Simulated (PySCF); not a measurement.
**One shape, several levels: C4H6 (1-butyne)**

Wanted: a comparison of 6 runs (HF/STO-3G, HF/3-21G, BHLYP/cc-pVDZ, PBE0/cc-pVDZ, SVWN5/cc-pVDZ, revPBE/cc-pVDZ) of C4H6 (1-butyne). Input form: a Python script.

The calculation is run with PySCF 2.14.0.

2 further runs of the same task are left out: 2 set aside as unsound or not needed.

### Step 1. The structure to begin with

The species is C4H6 (10 atoms), meant as a singlet with charge 0. As SMILES, `C#CCC`. The coordinates come from a PBE0-D4/def2-TZVP relaxation.

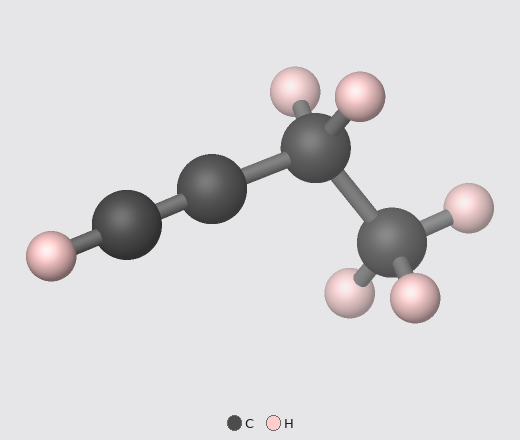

The structure, seen from a chosen angle (carbon dark grey, hydrogen pink).

### Step 2. A single-point energy at HF/STO-3G (run 1)

job.py

```python
# C#CCC
from pyscf import gto

mol = gto.M(
    atom='''
C       -0.710750       1.680210      -1.381330
C       -0.058400       0.889370      -0.756470
C        0.705410      -0.079680       0.011620
C       -0.176980      -0.989860       0.861700
H       -1.283760       2.383410      -1.937480
H        1.308110      -0.680710      -0.677310
H        1.415170       0.455960       0.650710
H        0.435830      -1.700320       1.420050
H       -0.763300      -0.406590       1.573470
H       -0.871330      -1.551790       0.235040
''',
    charge=0,
    basis='sto-3g',
    max_memory=1860,
    verbose=3,
)

mf = mol.RHF()
mf.conv_tol = 1e-10
mf.kernel()
if not mf.converged:
    mf = mf.newton().run(mf.mo_coeff, mf.mo_occ)

e_final = mf.e_tot
print('E(%s) = %.9f' % ('HF', e_final))
```

Command:

```console
$ OMP_NUM_THREADS=1 python job.py
```

Log:

```text
converged SCF energy = -153.024710405555
E(HF) = -153.024710406
```

Wall time 0.89 s (1 thread of Arm Neoverse V1, shared host); peak memory 0.12 GiB.

### Step 3. A single-point energy at HF/3-21G (run 2)

start.xyz

```xyz
10

C     -0.710750     1.680210    -1.381330
C     -0.058400     0.889370    -0.756470
C      0.705410    -0.079680     0.011620
C     -0.176980    -0.989860     0.861700
H     -1.283760     2.383410    -1.937480
H      1.308110    -0.680710    -0.677310
H      1.415170     0.455960     0.650710
H      0.435830    -1.700320     1.420050
H     -0.763300    -0.406590     1.573470
H     -0.871330    -1.551790     0.235040
```

input.py

```python
from pyscf import gto, scf

mol = gto.M(
    atom='start.xyz',
    charge=0,
    max_memory=1860,
    basis='3-21g',
    verbose=3,
    spin=0,
)

hf = scf.RHF(mol)
hf.conv_tol = 1e-10
hf.kernel()
if not hf.converged:
    hf = hf.newton().run(hf.mo_coeff, hf.mo_occ)

e_final = hf.e_tot
print(f'total energy: {e_final:.8f} hartree')
```

Command:

```console
$ OMP_NUM_THREADS=1 python input.py
```

Log:

```text
converged SCF energy = -154.043707377285
total energy: -154.04370738 hartree
```

It took 0.77 s on 1 thread of Arm Neoverse V1, shared host; peak memory 0.1 GiB.

### Step 4. A single-point energy at BHLYP/cc-pVDZ (run 3)

run.py

```python
from pyscf import gto, dft

molecule = gto.M(
    atom='''
C   -0.710750   1.680210  -1.381330
C   -0.058400   0.889370  -0.756470
C    0.705410  -0.079680   0.011620
C   -0.176980  -0.989860   0.861700
H   -1.283760   2.383410  -1.937480
H    1.308110  -0.680710  -0.677310
H    1.415170   0.455960   0.650710
H    0.435830  -1.700320   1.420050
H   -0.763300  -0.406590   1.573470
H   -0.871330  -1.551790   0.235040
''',
    basis='cc-pvdz',
    max_memory=1860,
    verbose=3,
)

mf = dft.RKS(molecule)
mf.xc = 'bhandhlyp'
mf.conv_tol = 1e-10
mf.grids.level = 5
mf.kernel()
if not mf.converged:
    mf = mf.newton().run(mf.mo_coeff, mf.mo_occ)

etot = mf.e_tot
print('E(%s) = %.9f' % ('BHLYP', etot))
```

Command:

```console
$ OMP_NUM_THREADS=1 python run.py
```

Log:

```text
converged SCF energy = -155.869653438507
E(BHLYP) = -155.869653439
```

It took 30 s on 1 thread of Arm Neoverse V1, shared host; peak memory 0.42 GiB.

Runs 4 to 5 aren't shown in full; the table further down has their settings and results.

### Step 5. A single-point energy at revPBE/cc-pVDZ (run 6)

calc.py

```python
from pyscf import gto, dft

mol = gto.M(
    atom='''
C     -1.343123     3.175137    -2.610335
C     -0.110360     1.680666    -1.429521
C      1.333032    -0.150573     0.021959
C     -0.334444    -1.870564     1.628377
H     -2.425955     4.503992    -3.661307
H      2.471970    -1.286355    -1.279930
H      2.674284     0.861640     1.229664
H      0.823599    -3.213139     2.683506
H     -1.442428    -0.768344     2.973427
H     -1.646575    -2.932458     0.444161
''',
    charge=0,
    basis='cc-pvdz',
    verbose=3,
    max_memory=1860,
    unit='bohr',
)

myscf = dft.RKS(mol, xc='revpbe')
myscf.grids.level = 5
myscf.conv_tol = 1e-10
myscf.kernel()
if not myscf.converged:
    myscf = myscf.newton().run(myscf.mo_coeff, myscf.mo_occ)

e_final = myscf.e_tot
print('E = %.10f Eh' % e_final)
```

Command:

```console
$ OMP_NUM_THREADS=1 python calc.py
```

Log:

```text
converged SCF energy = -155.925026646581
E = -155.9250266466 Eh
```

Run time: 34 s. Hardware: 1 thread of Arm Neoverse V1, shared host; peak memory 0.42 GiB.

### Step 6. The series

| run | level | integration grid | energy (Eh) | dipole moment (D) | HOMO energy (eV) | LUMO energy (eV) | wall time |
| --- | --- | --- | --- | --- | --- | --- | --- |
| 1 | HF/STO-3G | – | -153.024710 | 0.52 | -8.74 | 10.80 | 0.89 s |
| 2 | HF/3-21G | – | -154.043707 | 0.69 | -10.34 | 6.05 | 0.77 s |
| 3 | BHLYP/cc-pVDZ | 5 | -155.869653 | 0.74 | -8.59 | 2.39 | 30 s |
| 4 | PBE0/cc-pVDZ | 5 | -155.774647 | 0.78 | -7.50 | 1.44 | 29 s |
| 5 | SVWN5/cc-pVDZ | 5 | -154.480125 | 0.82 | -6.35 | 0.26 | 25 s |
| 6 | revPBE/cc-pVDZ | 5 | -155.925027 | 0.79 | -6.18 | 0.53 | 34 s |

### Step 7. Results

| quantity | value |
| --- | --- |
| run 6: total energy | -155.92503 Eh |
| run 6: dipole moment | 0.79 D |
| run 6: HOMO energy | -6.18 eV |
| run 6: LUMO energy | 0.53 eV |
| run 6: HOMO–LUMO gap | 6.71 eV |

What this shows: The dipole moment (its size) runs from 0.52 D (HF/STO-3G) to 0.82 D (SVWN5/cc-pVDZ). The two ends differ in method and basis. The HOMO–LUMO gap runs from 6.61 eV (SVWN5/cc-pVDZ) to 19.55 eV (HF/STO-3G). Totals of different functionals can't be ranked against each other. In run 1 the basis is minimal, so the values are rough. All runs together took 2 min, the longest 34 s.
